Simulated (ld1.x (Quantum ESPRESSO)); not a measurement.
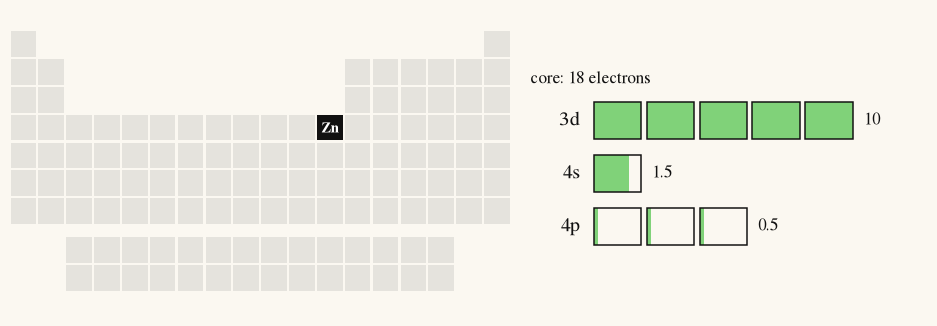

Fig. 1: Left, the place of zinc in the periodic table; right, the valence shells of the reference configuration: a box for each of the 2l + 1 orbitals, shaded by the share of the shell that is filled, with the electron count at the right.

## Run report: Zn, pseudopotential generation

System: zinc (Zn, Z = 30), core [Ar], reference valence 3d10 4s1.5 4p0.5, valence charge 12.
Method: PAW potential, BLYP, scalar-relativistic, made with ld1.x (Quantum ESPRESSO) 7.5.

### Input file
```
 &input
   title='Zn', zed=30., rel=1, dft='BLYP', iswitch=3,
   config='[Ar] 3d10 4s1.5 4p0.5',
   nld=3, rlderiv=2.60, eminld=-3.0, emaxld=5.0, deld=0.02
 /
 &inputp
   pseudotype=3, lpaw=.true., tm=.true., lloc=-2, rcloc=0.90,
   nlcc=.true., new_core_ps=.true., rcore=0.55,
   which_augfun='BESSEL', rmatch_augfun=0.85,
   file_pseudopw='Zn.UPF', file_wfcaegen='ae.wfc', file_wfcncgen='nc.wfc', file_beta='beta', file_chi='chi', file_wfcusgen='us.wfc'
 /
6
4S  1  0   1.50   0.00  1.15  1.55  0.0
4S  1  0   0.00   1.55  1.15  1.55  0.0
4P  2  1   0.50   0.00  1.90  2.40  0.0
4P  2  1   0.00   0.70  1.90  2.40  0.0
3D  3  2  10.00   0.00  0.90  1.20  0.0
3D  3  2   0.00  -0.50  0.90  1.20  0.0
 &test
   configts(1)='3d10 4s1.5 4p0.5'
 /
```

Hardware: 1 CPU thread, shared host.

Command:
```bash
ld1.x < Zn.in > Zn.out
```

### Output
```
     Program LD1 v.7.5
     --------------------------- All-electron run ----------------------------

     Zn
     scalar relativistic calculation

     atomic number is 30.00
     dft =BLYP   lsd =0 sic =0 latt =0  beta=0.20 tr2=1.0E-14
     Exchange-correlation= BLYP
                           (   1   3   1   3   0   0   0)
     mesh =1201 r(mesh) =  99.36527 a.u. xmin = -7.00 dx = 0.01250
     1 Ry =  13.60569312 eV, c = 137.03599908

     n l     nl                  e(Ry)          e(Ha)          e(eV)
     1 0     1S 1( 2.00)      -700.4139      -350.2069     -9529.6162
     2 0     2S 1( 2.00)       -85.2333       -42.6167     -1159.6583
     2 1     2P 1( 6.00)       -73.9103       -36.9551     -1005.6005
     3 0     3S 1( 2.00)        -9.5654        -4.7827      -130.1436
     3 1     3P 1( 6.00)        -6.2039        -3.1019       -84.4078
     3 2     3D 1(10.00)        -0.8250        -0.4125       -11.2246
     4 0     4S 1( 1.50)        -0.4959        -0.2479        -6.7466
     4 1     4P 1( 0.50)        -0.1200        -0.0600        -1.6324

     final scf error:  1.9E-15 reached in  37 iterations

     Etot =   -3592.607658 Ry,   -1796.303829 Ha,  -48879.917305 eV

     Ekin =    3649.998106 Ry,    1824.999053 Ha,   49660.754129 eV
     Encl =   -8653.817072 Ry,   -4326.908536 Ha, -117741.179431 eV
     Eh   =    1554.909995 Ry,     777.454998 Ha,   21155.628232 eV
     Exc  =    -143.698687 Ry,     -71.849343 Ha,   -1955.120235 eV

     normalization and overlap integrals

     s(1S/1S) =  1.000000  <r> =   0.0503  <r2> =    0.0034  r(max) =   0.0329
     s(2S/2S) =  1.000000  <r> =   0.2262  <r2> =    0.0604  r(max) =   0.1894
     s(2P/2P) =  1.000000  <r> =   0.1982  <r2> =    0.0482  r(max) =   0.1513
     s(3S/3S) =  1.000000  <r> =   0.6811  <r2> =    0.5364  r(max) =   0.5908
     s(3P/3P) =  1.000000  <r> =   0.7133  <r2> =    0.6018  r(max) =   0.5908
     s(3D/3D) =  1.000000  <r> =   0.9085  <r2> =    1.1205  r(max) =   0.5620
     s(4S/4S) =  1.000000  <r> =   2.5974  <r2> =    7.9190  r(max) =   2.0623
     s(4P/4P) =  1.000000  <r> =   4.1383  <r2> =   21.0873  r(max) =   2.9633

     ------------------------ End of All-electron run ------------------------

     --------------------- Generating PAW atomic setup --------------------

      Generating local potential from pseudized AE potential:
      Matching radius rcloc =   0.9000
      Enforcing V''(0)=0 (lloc=-2)

      Local pseudo, rcloc= 0.904 Estimated cut-off energy=    38.86 Ry

      Computing core charge for nlcc:

       r > 0.56 : true rho core
      Core charge pseudized with two Bessel functions
      Integrated core pseudo-charge :   9.00
      Wfc-us  4S rcutus= 1.566  Estimated cut-off energy=    48.66 Ry
      Wfc-us  4S rcutus= 1.566  Estimated cut-off energy=    18.89 Ry
      Wfc-us  4P rcutus= 2.396  Estimated cut-off energy=    12.70 Ry
      Wfc-us  4P rcutus= 2.396  Estimated cut-off energy=    14.14 Ry
      Wfc-us  3D rcutus= 1.190  Estimated cut-off energy=    81.83 Ry
      Wfc-us  3D rcutus= 1.190  Estimated cut-off energy=    84.13 Ry

     Required augmentation: BESSEL   radius:    0.850000
     Suggested rho cutoff for augmentation: 134.34 Ry

     Estimated PAW energy = -244.336299 Ryd

     The PAW screened D coefficients
     3.81580    -1.16798     0.00000     0.00000     0.00000     0.00000
    -1.16798     0.83386     0.00000     0.00000     0.00000     0.00000
     0.00000     0.00000     0.18805     0.26566     0.00000     0.00000
     0.00000     0.00000     0.26566     0.37793     0.00000     0.00000
     0.00000     0.00000     0.00000     0.00000    -2.37103    -1.34050
     0.00000     0.00000     0.00000     0.00000    -1.34050    -0.75647

     The PAW descreened D coefficients (US)
    -4.74725     1.02180     0.00000     0.00000     0.00000     0.00000
     1.02180     0.79742     0.00000     0.00000     0.00000     0.00000
     0.00000     0.00000    -0.42724    -0.59369     0.00000     0.00000
     0.00000     0.00000    -0.59369    -0.82531     0.00000     0.00000
     0.00000     0.00000     0.00000     0.00000     5.32967     3.17665
     0.00000     0.00000     0.00000     0.00000     3.17665     1.89295

     ------------------- End of pseudopotential generation -------------------

     --------------------------- All-electron run ----------------------------

     Zn
     scalar relativistic calculation

     atomic number is 30.00
     dft = SLA  LYP  B88  BLYP   lsd =0 sic =0 latt =0  beta=0.20 tr2=1.0E-14
     Exchange-correlation=  SLA  LYP  B88  BLYP
                           (   1   3   1   3   0   0   0)
     mesh =1201 r(mesh) =  99.36527 a.u. xmin = -7.00 dx = 0.01250
     1 Ry =  13.60569312 eV, c = 137.03599908

     n l     nl                  e(Ry)          e(Ha)          e(eV)
     1 0     1S 1( 2.00)      -700.4139      -350.2069     -9529.6162
     2 0     2S 1( 2.00)       -85.2333       -42.6167     -1159.6583
     2 1     2P 1( 6.00)       -73.9103       -36.9551     -1005.6005
     3 0     3S 1( 2.00)        -9.5654        -4.7827      -130.1436
     3 1     3P 1( 6.00)        -6.2039        -3.1019       -84.4078
     3 2     3D 1(10.00)        -0.8250        -0.4125       -11.2246
     4 0     4S 1( 1.50)        -0.4959        -0.2479        -6.7466
     4 1     4P 1( 0.50)        -0.1200        -0.0600        -1.6324

     final scf error:  1.9E-15 reached in  37 iterations

     Etot =   -3592.607658 Ry,   -1796.303829 Ha,  -48879.917305 eV

     Ekin =    3649.998106 Ry,    1824.999053 Ha,   49660.754129 eV
     Encl =   -8653.817072 Ry,   -4326.908536 Ha, -117741.179431 eV
     Eh   =    1554.909995 Ry,     777.454998 Ha,   21155.628232 eV
     Exc  =    -143.698687 Ry,     -71.849343 Ha,   -1955.120235 eV

     normalization and overlap integrals

     s(1S/1S) =  1.000000  <r> =   0.0503  <r2> =    0.0034  r(max) =   0.0329
     s(2S/2S) =  1.000000  <r> =   0.2262  <r2> =    0.0604  r(max) =   0.1894
     s(2P/2P) =  1.000000  <r> =   0.1982  <r2> =    0.0482  r(max) =   0.1513
     s(3S/3S) =  1.000000  <r> =   0.6811  <r2> =    0.5364  r(max) =   0.5908
     s(3P/3P) =  1.000000  <r> =   0.7133  <r2> =    0.6018  r(max) =   0.5908
     s(3D/3D) =  1.000000  <r> =   0.9085  <r2> =    1.1205  r(max) =   0.5620
     s(4S/4S) =  1.000000  <r> =   2.5974  <r2> =    7.9190  r(max) =   2.0623
     s(4P/4P) =  1.000000  <r> =   4.1383  <r2> =   21.0873  r(max) =   2.9633

     ------------------------ End of All-electron run ------------------------

     Computing logarithmic derivative in   2.59886

       Warning: n=1, l=0 expected 0 nodes, found 1
       Setting wfc to zero for this iteration
       (This warning will only be printed once per wavefunction)

       Zero norm: self consistency problem; state:  2 (l=  0, j=0.0)
       Zero norm: self consistency problem; state:  2 (l=  0, j=0.0)
       Zero norm: self consistency problem; state:  2 (l=  0, j=0.0)
       Zero norm: self consistency problem; state:  2 (l=  0, j=0.0)
       Zero norm: self consistency problem; state:  2 (l=  0, j=0.0)
       Zero norm: self consistency problem; state:  2 (l=  0, j=0.0)
       Zero norm: self consistency problem; state:  2 (l=  0, j=0.0)
       Zero norm: self consistency problem; state:  2 (l=  0, j=0.0)
       Zero norm: self consistency problem; state:  2 (l=  0, j=0.0)
       Zero norm: self consistency problem; state:  2 (l=  0, j=0.0)
       Zero norm: self consistency problem; state:  2 (l=  0, j=0.0)
       Zero norm: self consistency problem; state:  2 (l=  0, j=0.0)
       Zero norm: self consistency problem; state:  2 (l=  0, j=0.0)
       Zero norm: self consistency problem; state:  2 (l=  0, j=0.0)
       Zero norm: self consistency problem; state:  2 (l=  0, j=0.0)
       Zero norm: self consistency problem; state:  2 (l=  0, j=0.0)
       Zero norm: self consistency problem; state:  2 (l=  0, j=0.0)
       Zero norm: self consistency problem; state:  2 (l=  0, j=0.0)
       Zero norm: self consistency problem; state:  2 (l=  0, j=0.0)
       Zero norm: self consistency problem; state:  2 (l=  0, j=0.0)
       Zero norm: self consistency problem; state:  2 (l=  0, j=0.0)
       Zero norm: self consistency problem; state:  2 (l=  0, j=0.0)
       Zero norm: self consistency problem; state:  2 (l=  0, j=0.0)
       Zero norm: self consistency problem; state:  2 (l=  0, j=0.0)
       Zero norm: self consistency problem; state:  2 (l=  0, j=0.0)
       Zero norm: self consistency problem; state:  2 (l=  0, j=0.0)
       Zero norm: self consistency problem; state:  2 (l=  0, j=0.0)
       Zero norm: self consistency problem; state:  2 (l=  0, j=0.0)
       Zero norm: self consistency problem; state:  2 (l=  0, j=0.0)
       Zero norm: self consistency problem; state:  2 (l=  0, j=0.0)
       Zero norm: self consistency problem; state:  2 (l=  0, j=0.0)
       Zero norm: self consistency problem; state:  2 (l=  0, j=0.0)
       Zero norm: self consistency problem; state:  2 (l=  0, j=0.0)
       Zero norm: self consistency problem; state:  2 (l=  0, j=0.0)
       Zero norm: self consistency problem; state:  2 (l=  0, j=0.0)
       Zero norm: self consistency problem; state:  2 (l=  0, j=0.0)
       Zero norm: self consistency problem; state:  2 (l=  0, j=0.0)
       Zero norm: self consistency problem; state:  2 (l=  0, j=0.0)
       Zero norm: self consistency problem; state:  2 (l=  0, j=0.0)
       Zero norm: self consistency problem; state:  2 (l=  0, j=0.0)
       Zero norm: self consistency problem; state:  2 (l=  0, j=0.0)
       Zero norm: self consistency problem; state:  2 (l=  0, j=0.0)
       Zero norm: self consistency problem; state:  2 (l=  0, j=0.0)
       Zero norm: self consistency problem; state:  2 (l=  0, j=0.0)
       Zero norm: self consistency problem; state:  2 (l=  0, j=0.0)
       Zero norm: self consistency problem; state:  2 (l=  0, j=0.0)
       Zero norm: self consistency problem; state:  2 (l=  0, j=0.0)
       Zero norm: self consistency problem; state:  2 (l=  0, j=0.0)
       Zero norm: self consistency problem; state:  2 (l=  0, j=0.0)
       Zero norm: self consistency problem; state:  2 (l=  0, j=0.0)
       Zero norm: self consistency problem; state:  2 (l=  0, j=0.0)
       Zero norm: self consistency problem; state:  2 (l=  0, j=0.0)
       Zero norm: self consistency problem; state:  2 (l=  0, j=0.0)
       Zero norm: self consistency problem; state:  2 (l=  0, j=0.0)
       Zero norm: self consistency problem; state:  2 (l=  0, j=0.0)
       Zero norm: self consistency problem; state:  2 (l=  0, j=0.0)
       Zero norm: self consistency problem; state:  2 (l=  0, j=0.0)
       Zero norm: self consistency problem; state:  2 (l=  0, j=0.0)
       Zero norm: self consistency problem; state:  2 (l=  0, j=0.0)
       Zero norm: self consistency problem; state:  2 (l=  0, j=0.0)
       Zero norm: self consistency problem; state:  2 (l=  0, j=0.0)
       Zero norm: self consistency problem; state:  2 (l=  0, j=0.0)

 %%%%%%%%%%%%%%%%%%%%%%%%%%%%%%%%%%%%%%%%%%%%%%%%%%%%%%%%%%%%%%%%%%%%%%%%%%%%%%
     Error in routine run_pseudo (1):
     Errors in PS-KS equation
 %%%%%%%%%%%%%%%%%%%%%%%%%%%%%%%%%%%%%%%%%%%%%%%%%%%%%%%%%%%%%%%%%%%%%%%%%%%%%%

     stopping ...
```

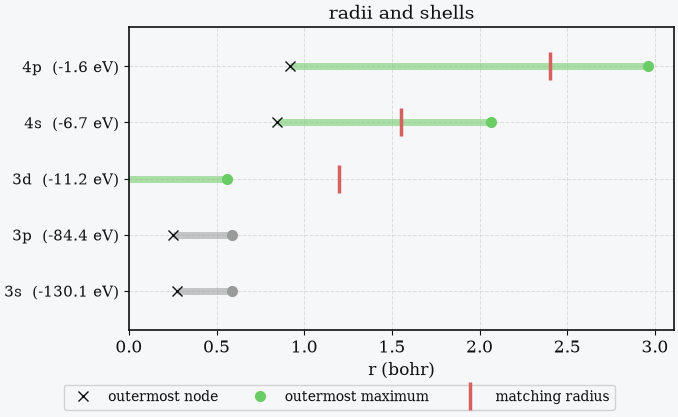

Fig. 2: Outer shells of the all-electron reference atom: each bar runs from the outermost node (or the nucleus) to the outermost maximum of u(r); the tick is the radius chosen for the pseudo-wave. Shells without a tick have no pseudo-wave of their own. Levels, nodes and maxima are from ld1.x, scalar-relativistic.

- Radii against the shells: 3d: 1.20 bohr, outside the maximum; 4s: 1.55 bohr, between node and maximum; 4p: 2.40 bohr, between node and maximum.

### Outcome

- outcome: ended with an error
- wall time: 1 s

### Diagnosis

The generator stopped with the message “run_pseudo: Errors in PS-KS equation”. In words: the pseudo-atom solver did not find the valence states with the expected number of nodes, which is the usual sign of a ghost state.
